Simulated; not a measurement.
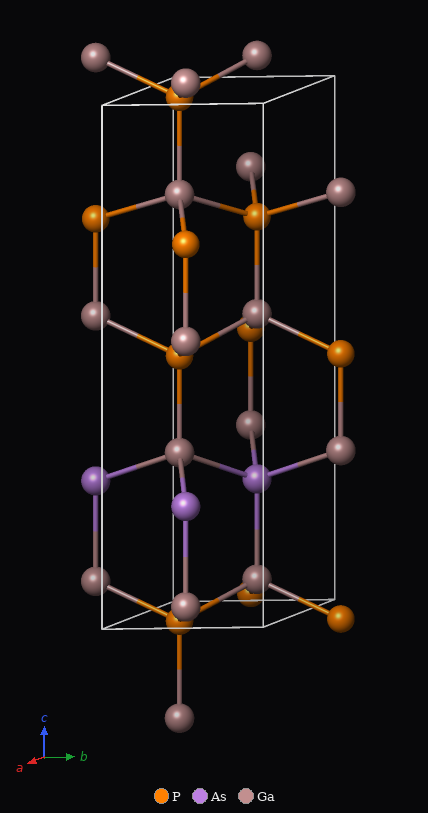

The crystal in a ball-and-stick representation, seen slightly off an axis. The wireframe shows the conventional unit cell. Atoms of adjacent cells appear where they bond to atoms in the box.

Ga$_{4}$AsP$_{3}$, space group P3m1 (No. 156), a = 3.879 Å, b = 3.879 Å, c = 12.801 Å, α = 90.00°, β = 90.00°, γ = 120.00°. The structure was taken from a structure type filled with these elements by a generator (whether the compound takes this form wasn't checked). Earlier steps of the study, as a rule a relaxation of our own, may have changed the cell and positions, so they can lie some per cent off the listed ones. It was run through an electronic-structure code as a DFT input.

This one geometry was computed with an electronic-structure code (DFT, plane waves, PAW) at five levels of theory: PBE with spin-orbit coupling, PBE, PBE0, r2SCAN and HSE06. It was relaxed beforehand with r2SCAN.

Q: Which level gives the highest pressure at this volume, and what does that say about its equilibrium volume?

A: Highest: PBE with spin-orbit coupling (2.5 GPa) and PBE (2.5 GPa), which points to the largest equilibrium volume. Lowest, with the smallest volume: PBE0 (0.4 GPa) and r2SCAN (0.0 GPa). Levels within 0.5 GPa of each other can't be told apart.

Q: How does the band gap change with the level of theory?

A: PBE with spin-orbit coupling: a gap of 0.95 eV, direct; PBE: a gap of 1.03 eV, direct; r2SCAN: a gap of 1.40 eV, direct; HSE06: a gap of 1.80 eV, direct; PBE0: a gap of 2.45 eV, direct.

Q: Collect the results in a table.

A:
| level | cutoff (eV) | k-mesh of the run's cell | gap (eV) | pressure (GPa) |
| --- | --- | --- | --- | --- |
| PBE with spin-orbit coupling | 420 | 12×12×2 | 0.95 | 2.5 |
| PBE | 420 | 12×12×2 | 1.03 | 2.5 |
| PBE0 | 420 | 6×6×2 | 2.45 | 0.4 |
| r2SCAN | 500 | 12×12×2 | 1.40 | 0.0 |
| HSE06 | 420 | 6×6×2 | 1.80 | 0.7 |

Gaps are taken on the k-mesh, the band path or extra points of each run.

Run times: 5 timed runs behind this (inputs of 8 atoms) took 24 s to 4.6 min of wall time each (median 99 s), on 4 threads of AMD EPYC 7R43 (Zen 3). Among them: r2SCAN single point, 24 s; PBE band structure, 26 s; HSE06 single point, 4.6 min; PBE0 single point, 4.6 min. Launch command: `dft run input.yaml --threads 4 --pin off --max-ram 6451MiB --backend cpu --events-out ev --progress --plain --runs-dir out`. This isn't a like-for-like benchmark. The hosts were shared, so the times are rough. The program was a development build.
